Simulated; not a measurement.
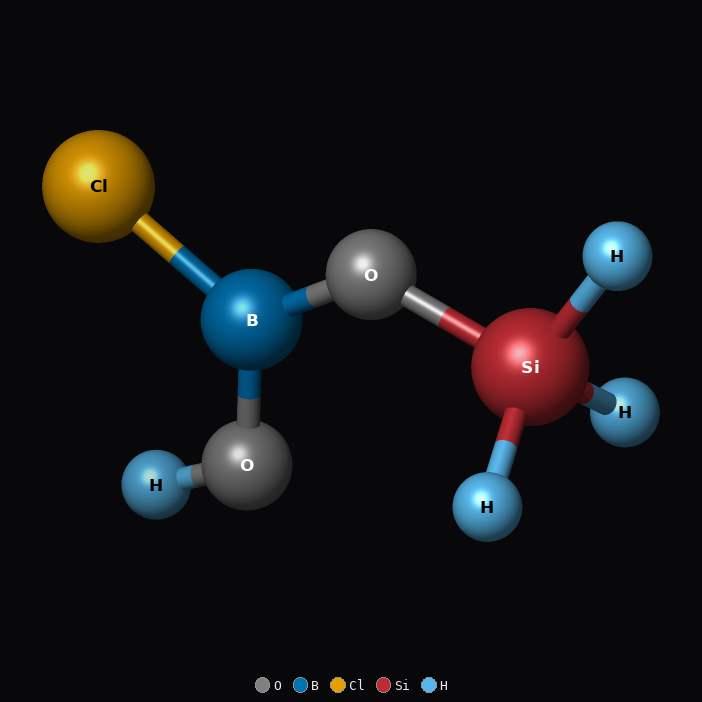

Rendered structure (ball-and-stick style).

The computed structure is the end point of a PBE0-D4/def2-TZVP optimisation.

Question: What is the molecular formula?

Answer: BClH₄O₂Si, 9 atoms: 1 boron, 1 chlorine, 4 hydrogen, 2 oxygen and 1 silicon.

Question: Give the symmetry (Schoenflies symbol).

Answer: Cs.

Question: How many atoms are distinct by symmetry?

Answer: 8: 1 O, 1 B, 1 Cl, 1 O, 1 Si, 1 H, 1 H, 2 H.

Question: What is its SMILES?

Answer: OB(Cl)O[SiH3]

Question: Count the bonded pairs by element.

Answer: 3 Si–H, 2 B–O, 1 B–Cl, 1 O–Si, 1 O–H.

More results for the same structure follow; atom numbers are the same in all pictures, views and colours differ.

## Vibrations

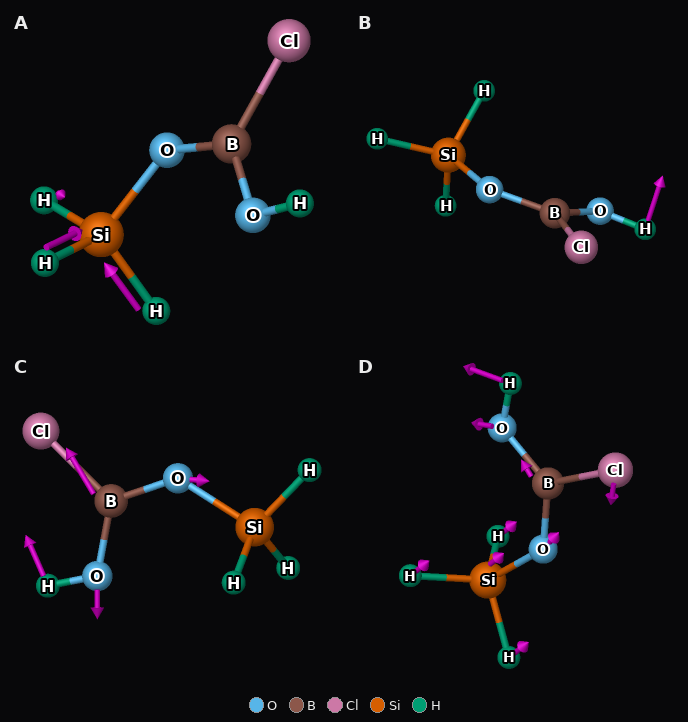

4 normal modes of one molecule or complex, as arrows. Harmonic vibrations computed with RKS PBE0-D4/def2-TZVP at a stationary point of the same level.

Question: Match the panels to the wavenumbers 284 cm⁻¹, 545 cm⁻¹, 1257 cm⁻¹, 2242 cm⁻¹.

Answer: A: 2242 cm⁻¹, in-phase stretching of 2 Si–H bonds
B: 545 cm⁻¹, a torsion or out-of-plane motion in which bond lengths and bond angles hardly change
C: 1257 cm⁻¹
D: 284 cm⁻¹, Cl–B–O bending

## Levels of theory compared

Program: an electronic-structure code.

Tabulate dipole (D) at these levels: B3LYP-D4/def2-TZVPP; PBE-D4/def2-TZVPP; PBE0-D4/def2-TZVP; r2SCAN-D4/def2-TZVPP; ωB97M-V/def2-TZVPP.

```tsv
level	dipole (D)
B3LYP-D4/def2-TZVPP	1.32
PBE-D4/def2-TZVPP	1.32
PBE0-D4/def2-TZVP	1.33
r2SCAN-D4/def2-TZVPP	1.34
ωB97M-V/def2-TZVPP	1.32
```

## Charges

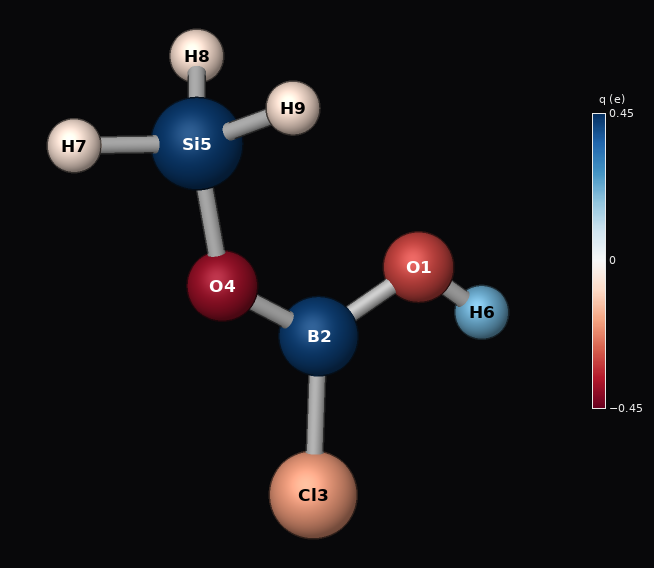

Atoms are coloured by their Mulliken charges. Method: RKS r2SCAN-D4/def2-TZVPP.

Give the Mulliken charges atom by atom.

```tsv
atom	value (e)
O1	−0.30
B2	0.43
Cl3	−0.19
O4	−0.39
Si5	0.44
H6	0.22
H7	−0.06
H8	−0.07
H9	−0.07
```

Mulliken values depend strongly on the basis set and can even reverse the polarity of a bond.

Wall times with 9 atoms in the input: PBE-D4/def2-TZVPP single point, 1.7 s; r2SCAN-D4/def2-TZVPP single point, 2.8 s; B3LYP-D4/def2-TZVPP single point, 3 s; wB97M-V/def2-TZVPP single point, 6.5 s; PBE0-D4/def2-TZVP relaxation, 22 s; PBE0-D4/def2-TZVP vibrational analysis, 87 s. They ran on 4 threads of Intel Xeon Platinum 8375C. Launch command: `dft run in.yaml --threads 4 --pin off --events-out ev --progress --plain --max-ram 10444MiB`. Each time covers all that its run computed. The hosts were shared, and the program was a development build.
